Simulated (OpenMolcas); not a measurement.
**C2H3N (SMILES CC#N), step by step**

We compute the energy (HF/ANO-L-MB), then the energy (CASSCF(4,4)/ANO-L-VDZ) of C2H3N. 

Program for the calculation: OpenMolcas 26.06.

### Step 1. The system as given

The species is C2H3N (6 atoms), meant as a singlet with charge 0. SMILES: `CC#N`. Geometry: relaxed at PBE0-D4/def2-TZVP.

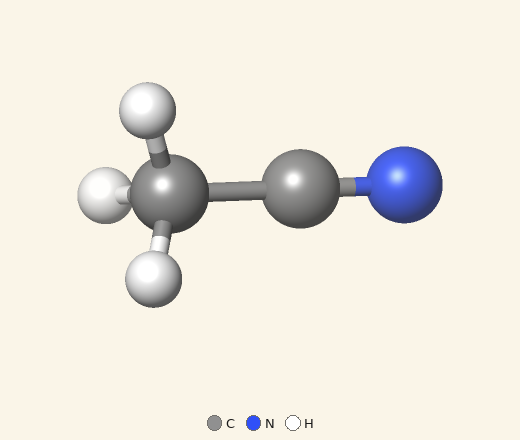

The structure, seen from a chosen angle (carbon grey, nitrogen blue, hydrogen white).

### Step 2. The energy at HF/ANO-L-MB (run 1)

Contents of step1.input:

```
&GATEWAY
COORD
6
bohr
C     -0.53089966     0.63362517    -0.40491162
C      1.04864682    -1.25139554     0.79988327
N      2.30094943    -2.74607442     1.75496975
H      0.21943500     1.10125680    -2.26735010
H     -2.45101258    -0.08494319    -0.62213563
H     -0.58711901     2.34751228     0.73954432
BASIS=ANO-L-MB
GROUP=NoSym
&SEWARD
&SCF
PRORBITALS=0
```

The run is started by

```console
$ export MOLCAS_MEM=1860
$ pymolcas step1.input > step1.log
```

Output:

```text
--- Start Module: gateway ---
[...]
--- Stop Module: gateway /rc=_RC_ALL_IS_WELL_ ---
--- Start Module: seward ---
[...]
      Basis functions           18
--- Stop Module: seward /rc=_RC_ALL_IS_WELL_ ---
--- Start Module: scf ---
[...]
       Convergence after  11 Iterations
[...]
::    Total SCF energy                               -131.6255564401
[...]
      Total spin, S                                     0.0000000000
[...]
      Total electronic charge=   22.000000
      Total            charge=   -0.000000
[...]
      Dipole Moment (debye):
      Origin of the operator (angstrom)=    0.4591   -0.5479    0.3502
                   X= -2.0891E+00               Y=  2.4932E+00               Z= -1.5934E+00           Total=  3.6220E+00
      Quadrupole Moment (debye*angstrom):
[...]
--- Stop Module: scf /rc=_RC_ALL_IS_WELL_ ---
[...]
```

Run time: 1.7 s. Hardware: 1 thread of Arm Neoverse V2, shared host; peak memory 0.37 GiB.

### Step 3. The energy at CASSCF(4,4)/ANO-L-VDZ (RICD fitting) (run 2)

Contents of step2.inp:

```
* C2H3N CASSCF
>>> EXPORT MOLCAS_PRINT=2
&gateway
coord
6
bohr
C     -0.53089966     0.63362517    -0.40491162
C      1.04864682    -1.25139554     0.79988327
N      2.30094943    -2.74607442     1.75496975
H      0.21943500     1.10125680    -2.26735010
H     -2.45101258    -0.08494319    -0.62213563
H     -0.58711901     2.34751228     0.73954432
basis=ANO-L-MB
group=NoSym
&seward
&rasscf
fileorb=$CurrDir/step1.ScfOrb
alter=4
1 7 10
1 8 11
1 12 15
1 13 16
spin=1
nactel=4 0 0
inactive=9
ras2=4
orblisting=Nothing
>>> COPY $Project.RunFile RUNFIL1
>>> COPY $Project.RasOrb INPORB
&gateway
coord
6
bohr
C     -0.53089966     0.63362517    -0.40491162
C      1.04864682    -1.25139554     0.79988327
N      2.30094943    -2.74607442     1.75496975
H      0.21943500     1.10125680    -2.26735010
H     -2.45101258    -0.08494319    -0.62213563
H     -0.58711901     2.34751228     0.73954432
basis=ANO-L-VDZ
group=NoSym
ricd
&seward
>>> COPY $Project.RunFile RUNFIL2
&expbas
&rasscf
fileorb=$Project.ExpOrb
spin=1
nactel=4 0 0
inactive=9
ras2=4
orblisting=Nothing
orbappear=Compact
```

The run is started by

```console
$ export MOLCAS_MEM=1860
$ pymolcas step2.inp > step2.log
```

Output:

```text
--- Start Module: gateway ---

                                              &GATEWAY

                       available to each process: 1.9 GB of memory, 1 thread

++    Symmetry information:
      ---------------------

                    Character Table for C1

                             E
                    a        1  x, y, xy, Rz, z, xz, Ry, yz, Rx, I
--

++    Basis set information:
      ----------------------

      Basis set label: C.ANO-L...2S1P.

      Electronic valence basis set:
      ------------------
      Associated Effective Charge   6.000000 au
      Associated Actual Charge      6.000000 au
      Nuclear Model: Point charge

      Shell  nPrim  nBasis  Cartesian Spherical Contaminant
         s      14       2        X
         p       9       1        X

      Basis set label: N.ANO-L...2S1P.

[... 228 lines left out ...]
      Note: transformation to natural orbitals
[... 10 lines left out ...]
      Natural orbitals and occupation numbers for root  1
[... 20 lines left out ...]
      Final state energy(ies):
[... 79 lines left out ...]
      Natural orbitals for root   1 are written to the RASORB.1 file
[... 277 lines left out ...]
      No convergence after200 iterations
[... 12 lines left out ...]
      conf/sym  1111     Coeff  Weight
[... 16 lines left out ...]
      RASSCF energy for state  1                   -131.91665886
[... 42 lines left out ...]
      Dipole Moment (debye):
[... 26 lines left out ...]
      Total       -0.3650   0.1611  -0.2643   0.1555   0.1555   0.1571
--

      Natural Bond Order analysis for root number:  1

++    Natural Bond Order analysis
      ---------------------------
      Based on LoProp computed density
      -------------------------------------------------------------------------------------
      Atom A       Atom B       Bond Order
      -------------------------------------------------------------------------------------
      NBO located      1.000 non-bonded electrons on atom C1
      NBO located      0.998 non-bonded electrons on atom C2
      NBO located      0.996 non-bonded electrons on atom N3
      The remaining   10.069 electrons are to be considered as diffuse
--

--

      Average orbitals are written to the RASORB file
      Natural orbitals for root   1 are written to the RASORB.1 file
      Spin density orbitals for root   1 are written to the SPDORB.1 file

--- Stop Module: rasscf /rc=_RC_NOT_CONVERGED_ ---
--- Module rasscf spent 5 seconds ---

.#######################.
.# Convergence problem #.
.#######################.

    Timing: Wall=7.44 User=6.31 System=1.08
```

It took 7.8 s on 1 thread of Arm Neoverse V2, shared host; peak memory 0.37 GiB.

No converged result was reached.

### Step 4. What came out

| quantity | value |
| --- | --- |
| run 1, HF/ANO-L-MB: total energy | -131.62556 Eh |
| run 1, HF/ANO-L-MB: dipole moment | 3.62 D |
| run 1, HF/ANO-L-MB: HOMO energy | -15.52 eV |
| run 1, HF/ANO-L-MB: LUMO energy | 3.94 eV |
| run 1, HF/ANO-L-MB: HOMO–LUMO gap | 19.46 eV |
| run 2, CASSCF(4,4)/ANO-L-VDZ | no result (not converged) |

Mulliken charges (run 1, HF/ANO-L-MB) run from -0.76 on C1 to +0.29 on H4. 1 of the 2 runs did not end normally.
